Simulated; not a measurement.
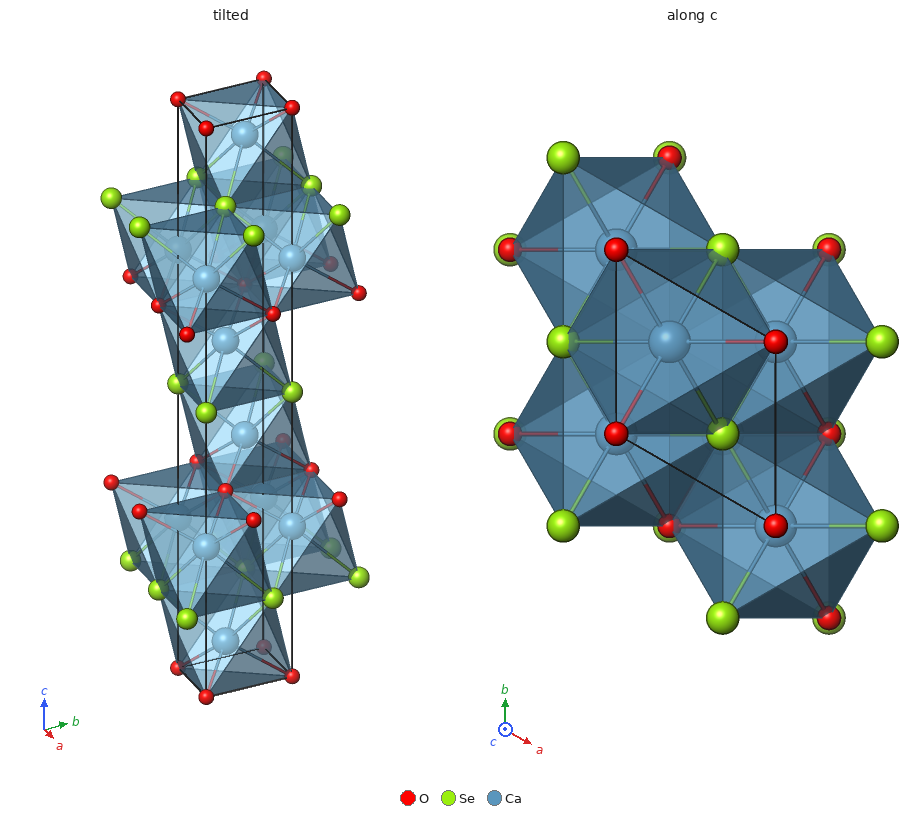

The figure gives a polyhedral picture of the atoms, viewed slightly off an axis and along the c axis. The conventional unit cell is drawn as a box. A few atoms beyond the faces are included.

Ca2SeO, space group R-3m (No. 166), a = 3.769 Å, b = 3.769 Å, c = 18.631 Å, α = 90.00°, β = 90.00°, γ = 120.00°. The model was built from a structure type filled with these elements by a generator (whether the compound takes this form wasn't checked). The cell was then strained or its atoms displaced on purpose. A calculation with the program used it as input.

This one geometry was computed with an electronic-structure code (DFT, plane waves, PAW) at three levels of theory: PBE, HSE06 and r2SCAN. It was relaxed with r2SCAN and then strained.

**How does the band gap change with the level of theory?**

PBE: a gap of 1.71 eV, indirect; r2SCAN: a gap of 2.13 eV, indirect; HSE06: a gap of 2.72 eV, indirect.

**Collect the results in a table.**

| level | cutoff (eV) | k-mesh of the run's cell | gap (eV) | pressure (GPa) |
| --- | --- | --- | --- | --- |
| PBE | 420 | 8×8×8 | 1.71 | 2.2 |
| HSE06 | 420 | 6×6×6 | 2.72 | 1.2 |
| r2SCAN | 500 | 8×8×8 | 2.13 | 1.0 |

Gaps are taken on the k-mesh, the band path or extra points of each run.

Wall time of the runs with 4 atoms in the input: PBE single point, 1.1 s; r2SCAN single point, 2.5 s; HSE06 single point, 65 s. They ran on 4 threads (processor not recorded). Launch command: `dft run input.yaml --threads 4 --pin off --max-ram 3686MiB --backend cpu --events-out ev --progress --plain --runs-dir out`. Each time covers all that its run computed. The program was a development build.
